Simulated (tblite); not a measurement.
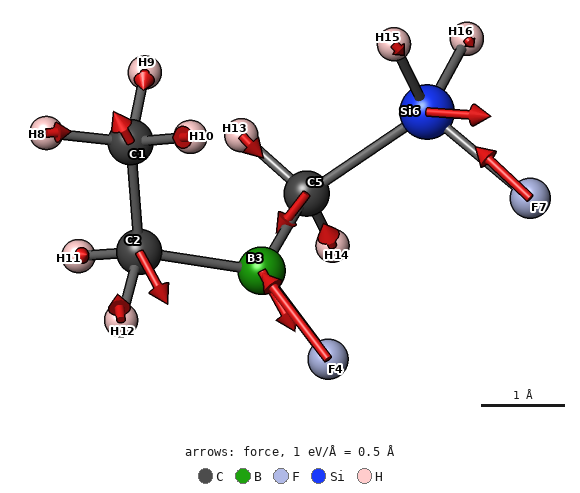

Starting geometry of C3H9BF2Si with the computed forces as red arrows. The picture is a ball-and-stick view, seen from a free direction.

The calculation used GFN2-xTB geometry optimisation, gas phase (tblite). 

### Is this structure relaxed? If not, where do the atoms go?

It isn't relaxed: the largest force vector, on F4, is 2.83 eV/Å. The final displacements have little in common with the starting forces (cosine between the two patterns 0.21). Over 139 geometry steps the energy falls by 0.497 eV. The largest move after the best rigid fit is that of F4, 1.32 Å. Largest moves by element: F 1.32 Å, H 1.13 Å, B 0.42 Å, C 0.39 Å, Si 0.22 Å. Near-neighbour distances that change, for instance: B3–F4 1.427 → 1.329 Å, Si6–F7 1.688 → 1.612 Å, C5–Si6 1.861 → 1.906 Å, C2–H12 1.123 → 1.095 Å. Among the angles between lasting bonds that change: F7–Si6–H15 109.6° → 103.4°, C2–B3–C5 120.0° → 126.0°, C1–C2–B3 111.1° → 116.8°. Among other motions, groups turn about C2–B3 by about 70°, C5–Si6 by about 35°, B3–C5 by about 30°.

The GFN2-xTB geometry optimisation behind this (16 atoms in its input) took 1.4 s on one thread of Arm Neoverse N1, with a peak memory of 0.18 GiB. The host was shared with other jobs, which can slow a run.
